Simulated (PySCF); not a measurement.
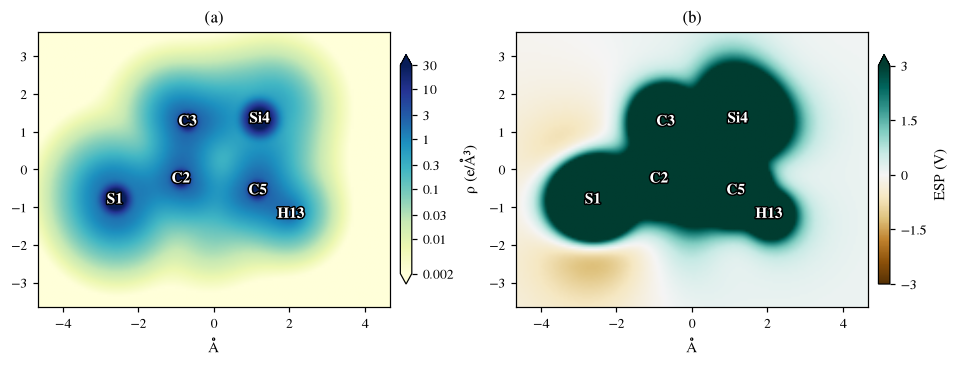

C5H10SSi (SMILES S[C@]12C[SiH2][C@H](C1)C2). (a) electron density; (b) electrostatic potential on the plane of atoms C2, C3 and Si4.

Geometry: GFN2-xTB.

Method: PySCF, PBE0/def2-SVPD, SCF density, gas phase.

```xyz
17

S     2.3950   -0.8456   -0.8583
C     0.7527   -0.2577   -0.3135
C    -0.0473   -1.2803    0.4835
Si   -1.6387   -0.2541    0.7794
C    -0.7677    1.1273   -0.1992
C    -0.1801    0.3245   -1.3755
C     0.6431    1.0839    0.4168
H     2.8703   -1.0132    0.3742
H    -0.1973   -2.1886   -0.0990
H     0.4809   -1.5621    1.3950
H    -1.8600    0.0854    2.1837
H    -2.8204   -0.7863    0.1062
H    -1.2187    2.0942   -0.4012
H     0.3505    0.9535   -2.0895
H    -0.8207   -0.3754   -1.9102
H     0.7441    1.0683    1.5019
H     1.3071    1.8379   -0.0042
```

What do the fields say about this system?

The section cuts through S, C, Si and H sites.
C–C (1.52 Å): ρ is about 1.7 e/Å³ halfway.
C–S (1.83 Å): ρ is about 1.2 e/Å³ halfway.
C–Si (1.90 Å): ρ is about 0.92 e/Å³ halfway.
C–H (1.09 Å): ρ is about 1.9 e/Å³ halfway.
Outside the dense part of the molecule the potential is most negative (−1.2 V) near S1.

The TDDFT PBE0/def2-SVPD run behind this (17 atoms in its input) took 96 s (wall time) on one thread of Arm Neoverse N1, with a peak memory of 0.93 GiB. The host was shared with other jobs.
